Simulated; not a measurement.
# Ti2W3: further runs on a relaxed guess, part 4 of 4

This session takes a relaxed cell of Ti2W3 and sets out to compute bands, density of states and charges, tighten the relaxation, compute its phonons and repeat the electronic structure at other levels of theory.

DFT PBE, scalar-relativistic, plane waves, PAW.

**7. The same geometry with PBEsol**

File input.yaml:

```yaml
crystal:
  lattice:
    - [2.2495057892, 1.2987527896, 4.5992327953]
    - [-2.2495057892, 1.2987527896, 4.5992327953]
    - [0.0, -2.5975055292, 4.5992328094]
  atoms:
    - { symbol: Ti, position: [0.796896, 0.796896, 0.796896] }
    - { symbol: Ti, position: [0.203104, 0.203104, 0.203104] }
    - { symbol: W, position: [0.402949, 0.402949, 0.402949] }
    - { symbol: W, position: [0.597051, 0.597051, 0.597051] }
    - { symbol: W, position: [0.0, 0.0, 0.0] }
basis:
  ecutwfc: 420
kpoints:
  mp_grid: { grid: [12, 12, 12] }
  band_path:
    path:
      - [[0.0, 0.0, 0.0], [0.5, 0.5, 0.5], [0.7801726, 0.2198274, 0.5]]
      - [[0.5, -0.2198274, 0.2198274], [0.5, 0.0, 0.0], [0.0, 0.0, 0.0], [0.3599137, -0.3599137, 0.0]]
      - [[0.6400863, 0.0, 0.3599137], [0.5, 0.0, 0.5], [0.0, 0.0, 0.0]]
    npoints: 14
hamiltonian:
  xc: pbesol
scf:
  occupations: { method: gaussian, width: 0.1 }
  n_extra_bands: 12
output:
  forces: true
  stress: true
  eigenvalues: true
  populations: true
  dos: { projected: true, de: 0.02, nscf_kmesh: { grid: [15, 15, 15] } }
  bader: true
  write_density: true
  write_potential: true
  elf: true
  volumetric_format: npy
```

The run is started by

```bash
$ dft run input.yaml --threads 1 --pin off --max-ram 3072MiB --backend cpu --events-out ev --progress --plain --runs-dir out
```

The log of the run:

```text
Warning: RAYON_NUM_THREADS=1 ignored (pool sized by the plan → 1); use --threads N
scf.n_extra_bands = 12 over 33 filled bands (N_el = 66.0): the run solves 45 bands
Engine: dft, x86_64-unknown-linux-gnu
Pseudopotentials: kind: paw
Pseudopotential: Ti, paw, valence charge 12, recommended cutoff 420 eV (normal), Ti.paw
Pseudopotential: W, paw, valence charge 14, recommended cutoff 420 eV (normal), W.paw
Functional definition: PBEsol
  exchange = pbesol_x
  correlation = pbesol_c
Crystal: 5 atoms, lattice volume = 80.621 Å³
Basis set: ecut = 420 eV, 1587 PW (Γ), exchange–correlation on 72×72×72 points (8 copies of the dense FFT grid, shifted against one another)
Bands: 45, of which v1, the nominal top of the filled ones, is band 33 counted from 1 (32 counted from 0)
Symmetry: 12 space group operations
Space group: R-3m (ITA 166), of the structure as read, at distance tolerance 4.3e-5 Å
k-points: 189 of 1728
Non-local potential: Ti, projectors of the file, l = 0: 3, l = 1: 2, l = 2: 3, l = 3: 1
Non-local potential: W, projectors of the file, l = 0: 3, l = 1: 2, l = 2: 2, l = 3: 1
PAW form: soft (Blöchl's): semilocal exchange-correlation on the pseudo side does not see the compensation charge
PAW frozen core: Ti, regenerated for the run's functional, and the local potential with it (the file was generated under x = pbe(κ = 0.804, μ = 0.2195149727645171), c = pbe(β = 0.06672455060314922))
PAW frozen core: W, regenerated for the run's functional, and the local potential with it (the file was generated under x = pbe(κ = 0.804, μ = 0.2195149727645171), c = pbe(β = 0.06672455060314922))
PAW one-centre angular grid: Ti, 590 points (default); XC on 64 Gauss nodes
PAW one-centre angular grid: W, 590 points (default); XC on 64 Gauss nodes
Initial density: superposition of atomic densities (neutral atoms: chi_scale 0, normalization atom), corrected by the library's trained network
Initial wavefunctions: pseudopotential atomic-orbital guess
Functional: x = pbesol(κ = 0.804, μ = 0.12345679012345678), c = pbesol(β = 0.046)
SCF iter   1: F=—  HF=-35717.822412 eV  |F-HF|=—  |Δ(HF+E_count)|=         —  Δρ=1.42e-2  dr2=3.52e-1  ethr=1.77e-3  ⟨swp⟩=4.8  Hψ=30920  notcnv=0  defer=4
preconditioner: auto → Kerker (q_TF=auto, 2.639 Å⁻¹)  [metal: Δε(μ)=0.005 eV  Ē_g=4.850 eV  σ=0.100 eV  W_gap=0.03  n_scr=20 (ndim 8)  ℏωp=21.1 eV  f_vac=0.000  D(μ)=5.56/eV (n_scr^D=58)]
SCF iter   2: F=—  HF=-35717.797179 eV  |F-HF|=—  |Δ(HF+E_count)|=   2.52e-2  Δρ=7.52e-3  dr2=1.05e-1  ethr=5.33e-4  ⟨swp⟩=1.1  Hψ=10042  notcnv=0  defer=125
SCF iter   3: F=—  HF=-35717.786804 eV  |F-HF|=—  |Δ(HF+E_count)|=   1.04e-2  Δρ=5.96e-4  dr2=1.84e-4  ethr=1.59e-4  ⟨swp⟩=2.0  Hψ=8854  notcnv=0  defer=125
SCF iter   4: F=—  HF=-35717.786759 eV  |F-HF|=—  |Δ(HF+E_count)|=   4.50e-5  Δρ=1.26e-4  dr2=2.22e-5  ethr=2.79e-7  ⟨swp⟩=2.0  Hψ=10072  notcnv=0  defer=125
SCF iter   5: F=—  HF=-35717.786761 eV  |F-HF|=—  |Δ(HF+E_count)|=   2.15e-6  Δρ=1.86e-5  dr2=3.53e-7  ethr=3.36e-8  ⟨swp⟩=2.0  Hψ=10543  notcnv=0  defer=944
SCF iter   6: F=-35717.786761 eV  HF=-35717.786761 eV  |F-HF|=1.12e-8  |Δ(HF+E_count)|=   3.83e-8  Δρ=4.37e-6  dr2=1.81e-8  ethr=1.52e-10  ⟨swp⟩=12.7  Hψ=53774  notcnv=0
SCF 1 converged in 6 iterations: F = -35717.786761 eV  dr2 = 1.81e-8
NSCF: frozen V_eff on 101 k-points
NSCF: frozen V_eff on 344 k-points
SCF converged after 6 iterations
Free energy (F): -35717.786761 eV
Harris-Foulkes:  -35717.786761 eV  (|F-HF|=1.12e-8)
Internal energy: -35717.757127 eV  (E = F + TS)
E sigma→0 (E₀):  -35717.771944 eV
Entropy (-TS):   -0.029634 eV (-5.927 meV/atom)
Fermi energy:    18.408201 eV
--- Per-component energies (eV) ---
  E_band       = -570.769618
  E_kinetic    = 1893.773380
  E_local      = -3410.107879  (includes V_loc(G=0)·N_el)
  E_nonlocal   = 29.006773
  E_hartree    = 1298.436528
  E_xc         = -988.403421
  E_vxc        = -958.232820  (∫ρ·V_xc dr)
  E_paw        = -27353.066530  (= ΣΔE_a)
  E_vpaw       = -722.083062  (= ΣTr[D̂ρ^β])
  E_aug_tail   = 0.000043  (compensation charges beyond the density's cutoff)
  E_ewald      = -7188.340165
  E_core_change = 0.944145  (= ΣΔE_core)
  E_smearing   = -0.029634  (= −TS)
  E_closure    = 0.000000  (closes the sum)
  Σ components = -35717.786761   (vs F -35717.786761, Δ=0.00e0)
--- Forces (eV/Å), atoms counted from 1 ---
  atom   1  Ti    -0.00000000    -0.00000000    -0.04219595
  atom   2  Ti     0.00000000     0.00000000     0.04219595
  atom   3  W      0.00000000     0.00000000     0.00314569
  atom   4  W     -0.00000000    -0.00000000    -0.00314569
  atom   5  W     -0.00000000     0.00000000    -0.00000000
  max |Σ_I F_I| component: 9.25e-18 eV/Å
--- Stress (GPa, compression-positive) ---
       -7.057607      -0.000000      -0.000000
       -0.000000      -7.057607       0.000000
       -0.000000       0.000000      -7.038276
  P = ⅓ Tr σ = -7.0512 GPa (-70.512 kbar)
--- Band table (eV; the first three rows and the last of 189) ---
  k-point 0: bands = ["-54.9260", "-54.7339", "-54.7020", "-37.6582", "-37.5564", "-19.4099", "-19.4099", "-19.3144", "-19.1405", "-19.0125", "-19.0125", "-18.7558", "-18.7558", "-18.6974", "-14.1435", "-14.1435", "-14.0164", "-13.9771", "-13.8480", "-13.8480", "10.6049", "15.2968", "15.2968", "16.3906", "16.3906", "16.4180", "16.4180", "16.4569", "16.4984", "16.4984", "16.7715", "17.3281", "18.4922", "18.8594", "18.8594", "18.8994", "21.3071", "21.3071", "21.7552", "21.7552", "21.9783", "21.9783", "22.0571", "22.0571", "22.3942"]
  k-point 1: bands = ["-54.9250", "-54.7348", "-54.7021", "-37.6567", "-37.5580", "-19.4172", "-19.4151", "-19.3053", "-19.1582", "-19.0110", "-18.9869", "-18.7640", "-18.7522", "-18.6985", "-14.1451", "-14.1433", "-14.0190", "-13.9736", "-13.8498", "-13.8457", "10.7120", "15.2415", "15.3498", "15.9241", "16.0951", "16.3352", "16.3563", "16.4256", "16.6104", "16.9268", "17.1303", "17.4643", "18.5967", "18.8411", "18.9066", "18.9278", "21.1298", "21.1943", "21.4888", "21.4891", "21.8840", "21.9369", "21.9933", "22.0425", "22.4687"]
  k-point 2: bands = ["-54.9223", "-54.7372", "-54.7024", "-37.6524", "-37.5626", "-19.4345", "-19.4290", "-19.2818", "-19.1872", "-19.0077", "-18.9369", "-18.7879", "-18.7423", "-18.7007", "-14.1491", "-14.1424", "-14.0269", "-13.9647", "-13.8538", "-13.8395", "11.0261", "15.1298", "15.3761", "15.5043", "15.8086", "16.0269", "16.3179", "16.5176", "16.7979", "17.2446", "17.6085", "17.8008", "18.7092", "18.7831", "19.0313", "19.1558", "20.4588", "20.6984", "21.0956", "21.4864", "21.7330", "21.8378", "21.9851", "22.0388", "22.3658"]
  k-point 188: bands = ["-54.9230", "-54.7411", "-54.6978", "-37.6593", "-37.5559", "-19.3871", "-19.3871", "-19.2326", "-19.1283", "-19.0791", "-19.0791", "-18.7793", "-18.7125", "-18.7125", "-14.1441", "-14.1441", "-14.0156", "-14.0048", "-13.8437", "-13.8437", "12.2754", "13.5886", "14.3744", "14.3744", "15.7249", "16.1593", "16.7703", "16.7703", "16.8146", "16.8146", "17.4419", "17.4419", "18.2788", "18.2788", "21.1738", "21.2094", "21.2094", "21.2487", "21.2487", "21.2794", "21.9322", "21.9322", "22.0019", "22.0019", "23.3858"]
--- Löwdin populations: 5 sites ---
  site symbol       q [e]
     0     Ti     11.7255
     1     Ti     11.7255
     2      W     14.0140
     3      W     14.0140
     4      W     13.9484
  spilling = 0.008675 (of n_electrons = 66.000000)
--- Bader charges: 5 sites ---
  site symbol  charge [e]  shift [e]
     0     Ti      1.0269     0.0039
     1     Ti      1.0269     0.0039
     2      W     -0.7341     0.0032
     3      W     -0.7341     0.0032
     4      W     -0.5857     0.0013
  estimated error of the sums over rays = 7.1e-4 e
```

It took 2.4 min on 1 thread of Intel Xeon Platinum 8375C at 2.90GHz (Ice Lake), shared host; peak memory 1 GiB.

Site by site:

| atom | Löwdin electrons | Bader charge (e) | Bader volume (Å³) |
| --- | --- | --- | --- |
| Ti1 | 11.73 | +1.03 | 10.8 |
| Ti2 | 11.73 | +1.03 | 10.8 |
| W3 | 14.01 | -0.73 | 19.8 |
| W4 | 14.01 | -0.73 | 19.8 |
| W5 | 13.95 | -0.59 | 19.5 |

The Löwdin counts miss 0.57 of the 66 electrons, which the atomic orbitals do not span, so they are no charges.

From bands.tsv, the levels nearest the Fermi level at the path's corners, in eV from the Fermi level:

| point | band 30 | band 31 | band 32 | band 33 | band 34 | band 35 | band 36 | band 37 |
| --- | --- | --- | --- | --- | --- | --- | --- | --- |
| Γ | -1.91 | -1.64 | -1.08 | 0.08 | 0.45 | 0.45 | 0.49 | 2.90 |
| T | -1.59 | -0.97 | -0.97 | -0.13 | -0.13 | 2.77 | 2.80 | 2.80 |
| H2 | -0.96 | -0.88 | -0.55 | -0.38 | 0.09 | 0.32 | 1.30 | 1.79 |
| H0 | -0.96 | -0.88 | -0.55 | -0.38 | 0.09 | 0.32 | 1.30 | 1.79 |
| L | -1.13 | -0.90 | -0.43 | -0.37 | 0.07 | 1.16 | 1.38 | 1.53 |
| Γ | -1.91 | -1.64 | -1.08 | 0.08 | 0.45 | 0.45 | 0.49 | 2.90 |
| S0 | -1.12 | -0.99 | -0.67 | -0.18 | -0.18 | 0.22 | 1.49 | 1.79 |
| S2 | -1.12 | -0.99 | -0.67 | -0.18 | -0.18 | 0.22 | 1.49 | 1.79 |
| F | -1.59 | -0.96 | -0.75 | 0.06 | 0.70 | 1.40 | 1.60 | 1.81 |
| Γ | -1.91 | -1.64 | -1.08 | 0.08 | 0.45 | 0.45 | 0.49 | 2.90 |

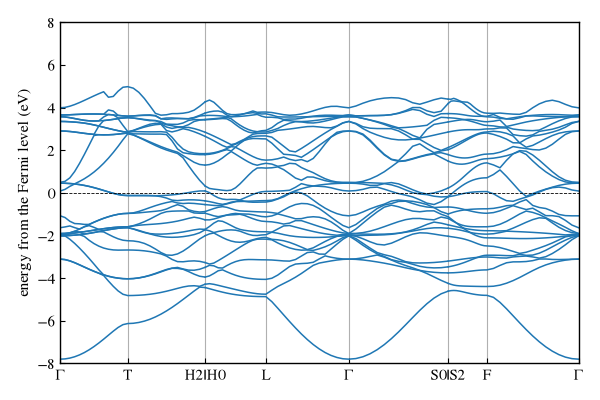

Bands along the path. Deeper bands lie below the window drawn.

States per cell in windows of 1 eV, from dos.tsv and pdos.tsv (zero at the Fermi level):

```csv
from,to,total,Ti 3d,W 6s,W 5d
-7,-6,0.49,0.01,0.28,0.02
-6,-5,0.82,0.04,0.48,0.10
-5,-4,1.91,0.26,0.66,0.72
-4,-3,5.18,0.78,0.48,3.29
-3,-2,4.12,0.74,0.16,3.03
-2,-1,6.75,1.51,0.14,4.77
-1,0,6.60,2.52,0.25,3.18
0,1,3.41,1.85,0.11,1.00
1,2,3.56,1.79,0.04,1.56
2,3,6.73,3.49,0.05,3.05
```

The solved bands begin to run out at 3.6 eV, so nothing above is shown.

A further 40 or so states lie below the table's range.

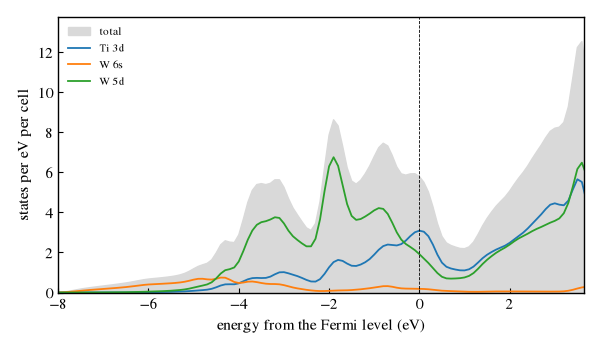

Total and projected density of states, smoothed over about 0.40 eV.

Axes a, b and c in the maps are those of this run's conventional cell (a, b, c = 4.499, 4.499, 13.798 Å).

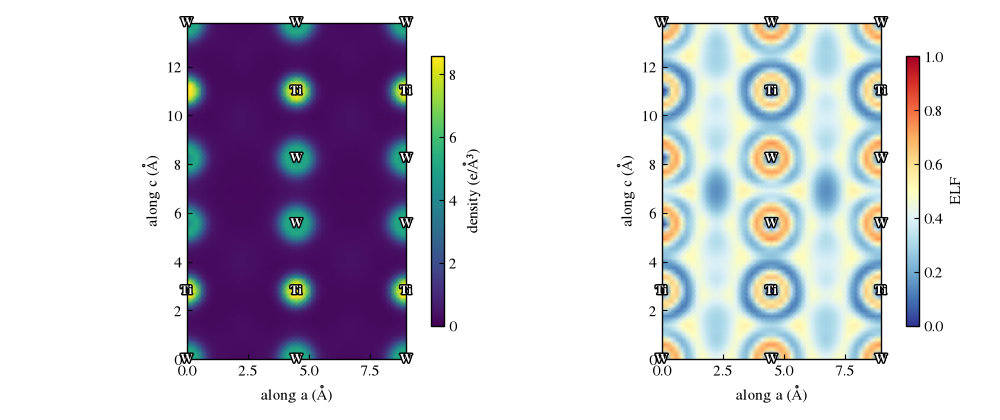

Density (left) and ELF (right) in a lattice plane of the grid's cell (edges 4.50 and 13.80 Å, at 0.000 of the third edge), which holds Ti and W. Only atoms in the plane are labelled; the density scale stops at 8.57 e/Å³. Both are smooth fields of the valence electrons: close to the nuclei they are not physical.

The highest ELF values outside the cores: 0.55 between the atoms, 1.7 Å from W.

**8. The levels side by side**

| level | gap (eV) | pressure (GPa) | CPU time | against the first |
| --- | --- | --- | --- | --- |
| PBE | 0.00 | 0.0 | 2.2 min | × 1 |
| PBEsol | 0.00 | -7.1 | 2.4 min | × 1.1 |

All at the geometry relaxed with the first.

**9. Results**

The summary covers parts 1 to 4.

| quantity | value |
| --- | --- |
| gap | none (metal) |
| states at the Fermi level | 5.81 per eV per cell |
| Bader charges | Ti +1.06, W -0.76 to -0.61 e |
| gap (PBEsol) | none (metal) |
| states at the Fermi level (PBEsol) | 5.82 per eV per cell |
| Bader charges (PBEsol) | Ti +1.03, W -0.73 to -0.59 e |

Bands cross the Fermi level: a metal at this level of theory. Of the projected weight within 0.25 eV of the Fermi level, the largest part is Ti 3d (57 %) and W 5d (35 %). Bader charges go up to 1.1 e. All levels find a metal. At this fixed cell PBEsol gives -7.1 GPa, so it would relax to a smaller volume. Spin-orbit coupling is left out, which matters for the bands of W.
